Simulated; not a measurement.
# How SrHg2N2 (model structure) absorbs and reflects light

Aim: the dielectric function of SrHg2N2 (model structure), and the optical constants that follow from it. The structure is a model built here, which may or may not match a known phase. It was built so: All Cd replaced by Hg and P replaced by N in the P-3m1 structure of SrCd2P2.

Method: DFT, PBE, plane-wave PAW, default files, scalar-relativistic, independent-particle optical response without local fields.

## Step 1: The starting structure

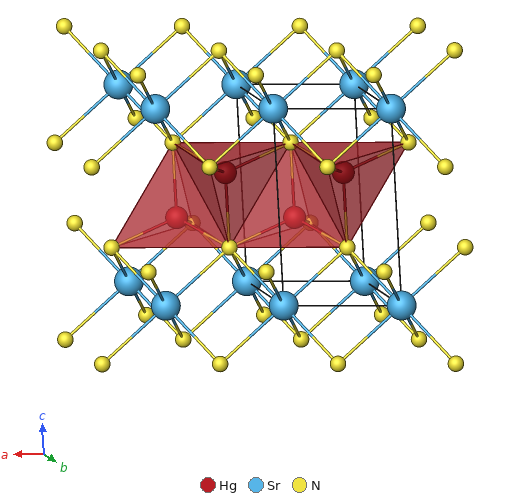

Start, viewed from a free direction; mercury red, strontium blue, nitrogen yellow. 2×1×1 cells are drawn. Some periodic images of atoms are drawn too.

## Step 2: Relaxation

The structure was built or cut out here, so it is relaxed before any spectrum is computed.

This step: DFT, PBE, plane-wave PAW, default files, scalar-relativistic, relaxation.

input.yaml

```yaml
crystal:
  lattice:
    - [3.8191166, 0.0, 0.0]
    - [-1.9095583, 3.30745199, 0.0]
    - [0.0, 0.0, 6.40519757]
  atoms:
    - { symbol: Hg, position: [0.66666667, 0.33333333, 0.36512872] }
    - { symbol: Hg, position: [0.33333333, 0.66666667, 0.63487128] }
    - { symbol: Sr, position: [0.0, 0.0, 0.0] }
    - { symbol: "N", position: [0.33333333, 0.66666667, 0.25432521] }
    - { symbol: "N", position: [0.66666667, 0.33333333, 0.74567479] }
kpoints:
  mp_grid: { grid: [7, 7, 4] }
scf:
  occupations: { method: fermi_dirac, width: 0.05 }
hamiltonian:
  xc: pbe
  pseudopotentials: { kind: paw }
output:
  forces: true
  stress: true
relax:
  f_tol: 0.02
  max_steps: 50
  cell: {}
```

Run with:

```bash
$ dft run input.yaml --threads 4 --pin off --max-ram 8192MiB --backend cpu --events-out ev --progress --plain --runs-dir out
```

Numbers of over 12 decimals in the logs are rounded to 6 here.

Log:

```text
Engine: dft, x86_64-unknown-linux-gnu
Pseudopotentials: kind: paw
Pseudopotential: Hg, paw, valence charge 20, recommended cutoff 420 eV (normal), Hg.paw
Pseudopotential: Sr, paw, valence charge 10, recommended cutoff 420 eV (normal), Sr.paw
Pseudopotential: N, paw, valence charge 5, recommended cutoff 420 eV (normal), N.paw
Functional definition: PBE
  parameter kappa = 0.804
  parameter beta = 0.066725
  exchange = pbe_x(kappa = kappa, mu = beta*pi^2/3)
  correlation = pbe_c(beta = beta)
Crystal: 5 atoms, lattice volume = 80.908 Å³
Basis set: ecut = 420 eV, 1581 PW (Γ), exchange–correlation on 54×54×90 points (8 copies of the dense FFT grid, shifted against one another)
Bands: 36, of which v1, the nominal top of the filled ones, is band 30 counted from 1 (29 counted from 0)
Symmetry: 12 space group operations
Space group: P-3m1 (ITA 164), of the structure as read, at distance tolerance 4.3e-5 Å
k-points: 28 of 196
Non-local potential: Hg, projectors of the file, l = 0: 3, l = 1: 2, l = 2: 2, l = 3: 1
Non-local potential: Sr, projectors of the file, l = 0: 3, l = 1: 2, l = 2: 2
Non-local potential: N, projectors of the file, l = 0: 2, l = 1: 2, l = 2: 1
PAW form: soft (Blöchl's): semilocal exchange-correlation on the pseudo side does not see the compensation charge
PAW one-centre angular grid: Hg, 590 points (default); XC on 64 Gauss nodes
PAW one-centre angular grid: Sr, 110 points (default); XC on 64 Gauss nodes
PAW one-centre angular grid: N, 110 points (default); XC on 64 Gauss nodes
Initial density: superposition of atomic densities (neutral atoms: chi_scale 0, normalization atom), corrected by the library's trained network
Initial wavefunctions: pseudopotential atomic-orbital guess
Functional: x = pbe(κ = 0.804, μ = 0.219515), c = pbe(β = 0.066725)
SCF iter   1: F=—  HF=-31936.464614 eV  |F-HF|=—  |Δ(HF+E_count)|=         —  Δρ=2.84e-3  dr2=1.13e-2  ethr=1.77e-3  ⟨swp⟩=7.6  Hψ=4613  notcnv=0  defer=1
preconditioner: auto → Kerker (q_TF=auto, 2.596 Å⁻¹)  [metal: Δε(μ)=0.121 eV  Ē_g=11.705 eV  σ=0.050 eV  W_gap=0.46  n_scr=22 (ndim 8)  ℏωp=26.8 eV  f_vac=0.005  D(μ)=0.33/eV (n_scr^D=0)]
SCF iter   2: F=—  HF=-31936.468318 eV  |F-HF|=—  |Δ(HF+E_count)|=   3.70e-3  Δρ=1.21e-3  dr2=1.26e-3  ethr=1.89e-5  ⟨swp⟩=2.0  Hψ=1604  notcnv=0  defer=7
SCF iter   3: F=—  HF=-31936.468359 eV  |F-HF|=—  |Δ(HF+E_count)|=   4.12e-5  Δρ=5.26e-4  dr2=3.46e-4  ethr=2.11e-6  ⟨swp⟩=2.5  Hψ=1476  notcnv=0  defer=7
SCF iter   4: F=—  HF=-31936.468337 eV  |F-HF|=—  |Δ(HF+E_count)|=   2.19e-5  Δρ=1.61e-4  dr2=3.99e-5  ethr=5.77e-7  ⟨swp⟩=2.5  Hψ=1469  notcnv=0  defer=7
SCF iter   5: F=—  HF=-31936.468315 eV  |F-HF|=—  |Δ(HF+E_count)|=   2.24e-5  Δρ=4.41e-5  dr2=1.87e-6  ethr=6.65e-8  ⟨swp⟩=2.3  Hψ=1440  notcnv=0  defer=7
SCF iter   6: F=—  HF=-31936.468317 eV  |F-HF|=—  |Δ(HF+E_count)|=   2.15e-6  Δρ=1.08e-5  dr2=1.76e-7  ethr=3.11e-9  ⟨swp⟩=2.0  Hψ=1449  notcnv=0  defer=7
SCF iter   7: F=-31936.468317 eV  HF=-31936.468317 eV  |F-HF|=7.39e-8  |Δ(HF+E_count)|=   1.34e-7  Δρ=5.97e-6  dr2=8.96e-8  ethr=1.67e-10  ⟨swp⟩=5.0  Hψ=3607  notcnv=0
SCF 1 converged in 7 iterations: F = -31936.468317 eV  dr2 = 8.96e-8
  greatest PAW one-centre occupation: 1.000 electrons in one spin orbital (limit 2), on the Hg atom at site 1 (counted from 0), in its partial waves of l = 0
relax step   1: F+E_penalty+E_count = -31936.46831701 eV  Δ(F+E_penalty+E_count) = +0.000e0 eV  max|allowed force component| = 1.364e0 eV/Å  Δτ_max = 0.0000 Å  P = +13.065 GPa  Ω = 80.908 Å³  (7 SCF iters, dr2 threshold 1.00e-7 eV, accepted)
Crystal: 5 atoms, lattice volume = 91.739 Å³
Basis set: ecut = 420 eV, 1787 PW (Γ), exchange–correlation on 54×54×90 points (8 copies of the dense FFT grid, shifted against one another)
Initial density: handed on by an earlier stage of this run
Initial wavefunctions: those handed on with the density
iter 1 solved again at ethr=2.19e-3 eV; its pass at ethr=3.10e-3 eV (dr2=1.31e0 eV) is discarded
SCF iter   1: F=—  HF=-31937.231859 eV  |F-HF|=—  |Δ(HF+E_count)|=         —  Δρ=2.63e-2  dr2=1.33e0  ethr=2.19e-3  ⟨swp⟩=1.0  Hψ=5710  notcnv=0
preconditioner: auto → Kerker (q_TF=auto, 2.542 Å⁻¹)  [metal: Δε(μ)=0.106 eV  Ē_g=11.187 eV  σ=0.050 eV  W_gap=0.45  n_scr=22 (ndim 8)  ℏωp=25.1 eV  f_vac=0.025  D(μ)=0.41/eV (n_scr^D=0)]
SCF iter   2: F=—  HF=-31937.030350 eV  |F-HF|=—  |Δ(HF+E_count)|=   2.02e-1  Δρ=9.21e-3  dr2=3.24e-1  ethr=2.19e-3  ⟨swp⟩=2.0  Hψ=1294  notcnv=0
SCF iter   3: F=—  HF=-31936.987844 eV  |F-HF|=—  |Δ(HF+E_count)|=   4.25e-2  Δρ=4.78e-3  dr2=1.39e-1  ethr=5.40e-4  ⟨swp⟩=1.6  Hψ=1261  notcnv=0  defer=6
SCF iter   4: F=—  HF=-31936.957684 eV  |F-HF|=—  |Δ(HF+E_count)|=   3.02e-2  Δρ=1.87e-3  dr2=1.19e-2  ethr=2.32e-4  ⟨swp⟩=2.6  Hψ=1318  notcnv=0  defer=26
SCF iter   5: F=—  HF=-31936.955678 eV  |F-HF|=—  |Δ(HF+E_count)|=   2.01e-3  Δρ=7.47e-4  dr2=7.19e-4  ethr=1.98e-5  ⟨swp⟩=2.4  Hψ=1450  notcnv=0  defer=26
SCF iter   6: F=—  HF=-31936.955901 eV  |F-HF|=—  |Δ(HF+E_count)|=   2.23e-4  Δρ=2.47e-4  dr2=9.08e-5  ethr=1.20e-6  ⟨swp⟩=2.1  Hψ=1435  notcnv=0  defer=26
SCF iter   7: F=—  HF=-31936.955937 eV  |F-HF|=—  |Δ(HF+E_count)|=   3.59e-5  Δρ=9.54e-5  dr2=1.26e-5  ethr=1.51e-7  ⟨swp⟩=2.0  Hψ=1484  notcnv=0  defer=29
SCF iter   8: F=—  HF=-31936.955947 eV  |F-HF|=—  |Δ(HF+E_count)|=   9.57e-6  Δρ=3.59e-5  dr2=1.77e-6  ethr=2.10e-8  ⟨swp⟩=2.0  Hψ=1423  notcnv=0  defer=29
SCF iter   9: F=-31936.955947 eV  HF=-31936.955947 eV  |F-HF|=1.63e-8  |Δ(HF+E_count)|=   7.73e-7  Δρ=1.09e-5  dr2=1.65e-7  ethr=8.33e-10  ⟨swp⟩=4.9  Hψ=3522  notcnv=0
SCF 2 converged in 9 iterations: F = -31936.955947 eV  dr2 = 1.65e-7
relax step   2: F+E_penalty+E_count = -31936.95594746 eV  Δ(F+E_penalty+E_count) = -4.876e-1 eV  max|allowed force component| = 1.890e-1 eV/Å  Δτ_max = 0.1262 Å  P = -2.386 GPa  Ω = 91.739 Å³  energy of the carried Pulay correction = -1.611e-2 eV  (9 SCF iters, dr2 threshold 5.00e-7 eV, accepted)
Crystal: 5 atoms, lattice volume = 89.444 Å³
Basis set: ecut = 420 eV, 1763 PW (Γ), exchange–correlation on 54×54×90 points (8 copies of the dense FFT grid, shifted against one another)
iter 1 solved again at ethr=2.05e-5 eV; its pass at ethr=3.10e-3 eV (dr2=1.23e-2 eV) is discarded
SCF iter   1: F=—  HF=-31937.029711 eV  |F-HF|=—  |Δ(HF+E_count)|=         —  Δρ=3.60e-3  dr2=1.26e-2  ethr=2.05e-5  ⟨swp⟩=2.4  Hψ=5709  notcnv=0
preconditioner: auto → LDOS  [metal: Δε(μ)=0.071 eV  Ē_g=11.079 eV  σ=0.050 eV  W_gap=0.34  n_scr=22 (ndim 8)  ℏωp=25.4 eV  f_vac=0.015  D(μ)=0.48/eV (n_scr^D=2)  β→1.0]
SCF iter   2: F=—  HF=-31937.032184 eV  |F-HF|=—  |Δ(HF+E_count)|=   2.47e-3  Δρ=2.17e-3  dr2=2.14e-2  ethr=2.05e-5  ⟨swp⟩=2.8  Hψ=1823  notcnv=0
SCF iter   3: F=—  HF=-31937.027842 eV  |F-HF|=—  |Δ(HF+E_count)|=   4.34e-3  Δρ=7.80e-4  dr2=2.32e-3  ethr=2.05e-5  ⟨swp⟩=2.3  Hψ=1637  notcnv=0
SCF iter   4: F=—  HF=-31937.027338 eV  |F-HF|=—  |Δ(HF+E_count)|=   5.04e-4  Δρ=1.80e-4  dr2=3.22e-5  ethr=3.87e-6  ⟨swp⟩=2.0  Hψ=1659  notcnv=0  defer=1
SCF iter   5: F=—  HF=-31937.027372 eV  |F-HF|=—  |Δ(HF+E_count)|=   3.47e-5  Δρ=4.49e-5  dr2=1.40e-6  ethr=5.36e-8  ⟨swp⟩=2.0  Hψ=1435  notcnv=0  defer=1
SCF iter   6: F=-31937.027373 eV  HF=-31937.027373 eV  |F-HF|=1.97e-8  |Δ(HF+E_count)|=   5.05e-7  Δρ=1.43e-5  dr2=1.51e-7  ethr=8.33e-10  ⟨swp⟩=5.0  Hψ=3616  notcnv=0
SCF 3 converged in 6 iterations: F = -31937.027373 eV  dr2 = 1.51e-7
relax step   3: F+E_penalty+E_count = -31937.02737298 eV  Δ(F+E_penalty+E_count) = -7.143e-2 eV  max|allowed force component| = 7.802e-2 eV/Å  Δτ_max = 0.0422 Å  P = -0.547 GPa  Ω = 89.444 Å³  energy of the carried Pulay correction = -1.287e-2 eV  (6 SCF iters, dr2 threshold 5.00e-7 eV, accepted)
[... from here on, the SCF cycles and remarks between the steps are left out ...]
relax step   4: F+E_penalty+E_count = -31937.04307254 eV  Δ(F+E_penalty+E_count) = -1.570e-2 eV  max|allowed force component| = 1.235e-1 eV/Å  Δτ_max = 0.0226 Å  P = -1.500 GPa  Ω = 90.511 Å³  energy of the carried Pulay correction = -1.439e-2 eV  (6 SCF iters, dr2 threshold 5.00e-7 eV, accepted)
relax step   5: F+E_penalty+E_count = -31937.05377656 eV  Δ(F+E_penalty+E_count) = -1.070e-2 eV  max|allowed force component| = 1.031e-1 eV/Å  Δτ_max = 0.0332 Å  P = +0.001 GPa  Ω = 88.800 Å³  energy of the carried Pulay correction = -1.194e-2 eV  (6 SCF iters, dr2 threshold 5.00e-7 eV, accepted)
relax step   6: F+E_penalty+E_count = -31937.05642058 eV  Δ(F+E_penalty+E_count) = -2.644e-3 eV  max|allowed force component| = 1.911e-2 eV/Å  Δτ_max = 0.0187 Å  P = +0.031 GPa  Ω = 88.924 Å³  energy of the carried Pulay correction = -1.212e-2 eV  (5 SCF iters, dr2 threshold 5.00e-7 eV, accepted)
relax step   7: F+E_penalty+E_count = -31937.05643882 eV  Δ(F+E_penalty+E_count) = -1.824e-5 eV  max|allowed force component| = 4.269e-3 eV/Å  Δτ_max = 0.0032 Å  P = +0.012 GPa  Ω = 88.981 Å³  energy of the carried Pulay correction = -1.220e-2 eV  (6 SCF iters, dr2 threshold 1.03e-8 eV, accepted)
relax step   8: F+E_penalty+E_count = -31937.07744348 eV  Δ(F+E_penalty+E_count) = -2.100e-2 eV  max|allowed force component| = 5.259e-3 eV/Å  Δτ_max = 0.0000 Å  P = +0.296 GPa  Ω = 88.981 Å³  stress off target by 4.97e-1 GPa  SCF on the basis re-selected at this cell (its energy is not comparable with the rows above)  (7 SCF iters)
relax step   9: F+E_penalty+E_count = -31937.07763344 eV  Δ(F+E_penalty+E_count) = -1.900e-4 eV  max|allowed force component| = 1.511e-3 eV/Å  Δτ_max = 0.0038 Å  P = +0.038 GPa  Ω = 89.330 Å³  energy of the carried Pulay correction = -5.190e-4 eV  (5 SCF iters, dr2 threshold 5.00e-7 eV, accepted)
relax step  10: F+E_penalty+E_count = -31937.07756949 eV  Δ(F+E_penalty+E_count) = +6.395e-5 eV  max|allowed force component| = 2.370e-4 eV/Å  Δτ_max = 0.0006 Å  P = -0.001 GPa  Ω = 89.381 Å³  energy of the carried Pulay correction = -5.950e-4 eV  (5 SCF iters, dr2 threshold 9.56e-9 eV, accepted)
iter 1 solved again at ethr=2.78e-6 eV; its pass at ethr=3.10e-3 eV (dr2=1.67e-3 eV) is discarded
SCF iter   1: F=—  HF=-31937.078043 eV  |F-HF|=—  |Δ(HF+E_count)|=         —  Δρ=1.20e-4  dr2=3.51e-7  ethr=2.78e-6  ⟨swp⟩=3.0  Hψ=6983  notcnv=0
eigensolver tolerance schedule: the retry pair's looser diagonalisation over-reported the residual by 4758.84 of it (diagonalisation noise at an unbounded share of the residual, at the tolerance the schedule requests for it); recorded, not acted on — ethr = c·dr2/N_el stays at c = 1.0e-1
preconditioner: auto → LDOS  [metal: Δε(μ)=0.028 eV  Ē_g=11.091 eV  σ=0.050 eV  W_gap=0.14  n_scr=22 (ndim 8)  ℏωp=25.5 eV  f_vac=0.011  D(μ)=0.50/eV (n_scr^D=2)  β→1.0]
SCF iter   2: F=—  HF=-31937.078183 eV  |F-HF|=—  |Δ(HF+E_count)|=   1.40e-4  Δρ=1.18e-5  dr2=1.42e-7  ethr=5.85e-10  ⟨swp⟩=3.2  Hψ=2508  notcnv=0
SCF iter   3: F=—  HF=-31937.078183 eV  |F-HF|=—  |Δ(HF+E_count)|=   4.65e-8  Δρ=9.30e-6  dr2=1.01e-7  ethr=2.37e-10  ⟨swp⟩=2.1  Hψ=1519  notcnv=0
SCF iter   4: F=—  HF=-31937.078183 eV  |F-HF|=—  |Δ(HF+E_count)|=   1.58e-8  Δρ=3.96e-6  dr2=1.64e-8  ethr=1.68e-10  ⟨swp⟩=2.0  Hψ=1136  notcnv=0
SCF iter   5: F=—  HF=-31937.078183 eV  |F-HF|=—  |Δ(HF+E_count)|=  2.22e-10  Δρ=7.56e-7  dr2=7.78e-10  ethr=2.73e-11  ⟨swp⟩=2.0  Hψ=1144  notcnv=0
SCF iter   6: F=-31937.078183 eV  HF=-31937.078183 eV  |F-HF|=3.64e-12  |Δ(HF+E_count)|=  1.09e-10  Δρ=1.62e-7  dr2=2.25e-11  ethr=1.00e-12  ⟨swp⟩=4.0  Hψ=4550  notcnv=0
SCF 11 converged in 6 iterations: F = -31937.078183 eV  dr2 = 2.25e-11
relax step  11: F+E_penalty+E_count = -31937.07818334 eV  Δ(F+E_penalty+E_count) = -6.139e-4 eV  max|allowed force component| = 3.388e-4 eV/Å  Δτ_max = 0.0000 Å  P = +0.002 GPa  Ω = 89.381 Å³  stress off target by 1.50e-2 GPa  SCF on the basis re-selected at this cell (its energy is not comparable with the rows above)  (6 SCF iters)
basis re-selected at this cell: Δ(F+E_penalty+E_count) = -6.139e-4 eV, ΔP = +0.003 GPa vs the last step (what re-selecting the basis moved, of the pressure what is left beyond the Pulay correction that the steps carried, after the strain that the cell walked since its last selection, with what the two solves' SCF thresholds leave and, on support functions, any second-order correction that the steps lacked; it is no m [...]
SCF converged after 6 iterations
Free energy (F): -31937.078183 eV
Harris-Foulkes:  -31937.078183 eV  (|F-HF|=3.64e-12)
Internal energy: -31937.074124 eV  (E = F + TS)
E sigma→0 (E₀):  -31937.076154 eV
Entropy (-TS):   -0.004059 eV (-0.812 meV/atom)
Fermi energy:    11.860657 eV
--- Per-component energies (eV) ---
  E_band       = -867.860819
  E_kinetic    = 1702.975320
  E_local      = -6792.340829  (includes V_loc(G=0)·N_el)
  E_nonlocal   = 440.157517
  E_hartree    = 2787.560597
  E_xc         = -732.545331
  E_vxc        = -837.086799  (∫ρ·V_xc dr)
  E_paw        = -22835.117846  (= ΣΔE_a)
  E_vpaw       = -956.689107  (= ΣTr[D̂ρ^β])
  E_aug_tail   = 0.002028  (compensation charges beyond the density's cutoff)
  E_ewald      = -6507.765580
  E_smearing   = -0.004059  (= −TS)
  E_closure    = -0.000000  (closes the sum)
  Σ components = -31937.078183   (vs F -31937.078183, Δ=0.00e0)
--- Forces (eV/Å), atoms counted from 1 ---
  atom   1  Hg     0.00000000    -0.00000000    -0.00011482
  atom   2  Hg    -0.00000000     0.00000000     0.00011482
  atom   3  Sr    -0.00000000     0.00000000     0.00000000
  atom   4  N      0.00000000     0.00000000     0.00033883
  atom   5  N      0.00000000    -0.00000000    -0.00033883
  max |Σ_I F_I| component: 1.85e-17 eV/Å
--- Stress (GPa, compression-positive) ---
       -0.004925       0.000000       0.000000
        0.000000      -0.004925      -0.000000
        0.000000      -0.000000       0.014957
  P = ⅓ Tr σ = 0.0017 GPa (0.017 kbar)
--- Relaxed structure (9 steps of the walk, 9 accepted, 2 SCFs on fresh bases) ---
  F+E_penalty+E_count = -31937.07818334 eV   max|allowed force component| = 3.388e-4 eV/Å   (the final SCF, on the basis selected at the relaxed cell)
  cell:  # Å, volume = 89.3810 Å³
    - [3.870803, 0.0, 0.0]
    - [-1.935402, 3.352214, 0]
    - [0.0, 0, 6.888303]
  atoms:
    - { symbol: Hg, position: [0.666667, 0.333333, 0.345913] }
    - { symbol: Hg, position: [0.333333, 0.666667, 0.654087] }
    - { symbol: Sr, position: [0, 0, 2.1666447687443403e-19] }
    - { symbol: N, position: [0.333333, 0.666667, 0.226298] }
    - { symbol: N, position: [0.666667, 0.333333, 0.773702] }
```

Wall time 10 s (4 threads of Intel Xeon Platinum 8488C (Sapphire Rapids), shared host); peak memory 0.52 GiB; 34 s of CPU time.

The steps of the relaxation:

```
step  energy less that of the first step (eV)  largest force component (eV/Å)  pressure (GPa)  volume (Å³)
   1                                   0.0000                          1.3644           13.06        80.91
   2                                  -0.4876                          0.1890           -2.39        91.74
   3                                  -0.5591                          0.0780           -0.55        89.44
   4                                  -0.5748                          0.1235           -1.50        90.51
   5                                  -0.5855                          0.1031            0.00        88.80
   6                                  -0.5881                          0.0191            0.03        88.92
   7                                  -0.5881                          0.0043            0.01        88.98
  8*                                  -0.6091                          0.0053            0.30        88.98
   9                                  -0.6093                          0.0015            0.04        89.33
  10                                  -0.6093                          0.0002            0.00        89.38
 11*                                  -0.6099                          0.0003            0.00        89.38
```

Relaxation steps marked * repeat the geometry before them on a plane-wave basis chosen anew for their cell, so energy and pressure can jump there.

Forces are held to the 12 operations that the run works with; a distortion that breaks them can't arise in this run.

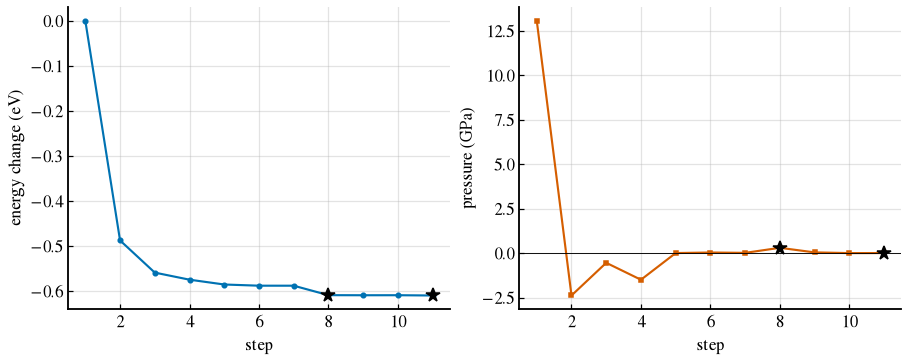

Energy and pressure along the relaxation. Stars mark steps on a basis chosen anew.

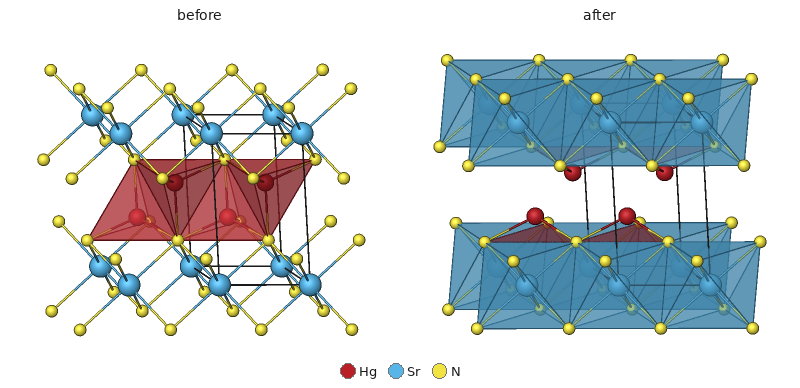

The structure before and after the relaxation, drawn at the same scale.

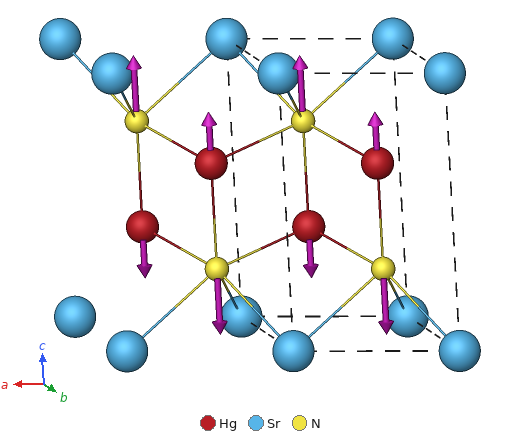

Displacements in the relaxation, exaggerated, measured against the changing cell; the longest in the cell stands for 0.19 Å. Bonds to atoms that aren't drawn are left out. 2×1×1 cells are drawn. Some periodic images of atoms are drawn too.

```
conventional cell, symmetrised  before  after   change
                         a (Å)   3.819  3.871   +1.4 %
                         b (Å)   3.819  3.871   +1.4 %
                         c (Å)   6.405  6.888   +7.5 %
              volume (Å³/atom)   16.18  17.88  +10.5 %
```

The atoms that moved most (Å, as changes of fractional coordinates times the final cell):

```
atom     dx     dy      dz  length
  N5  0.000  0.000   0.193   0.193
  N4  0.000  0.000  -0.193   0.193
 Hg2  0.000  0.000   0.132   0.132
 Hg1  0.000  0.000  -0.132   0.132
```

The relaxation ends with a largest force component of 3.4e-4 eV/Å and a pressure of 0.00 GPa.

(Part 1 of 2 ends here.)

[Logs are printed without paths, hosts, clocks, repeated set-up lines and the standing remarks that a program may print on its own settings, such as how far it seeks lower states.]

[Hosts, paths, dates, database ids (printed as entryN), source tags and the programs' standing remarks are cut or masked in the printed files.]
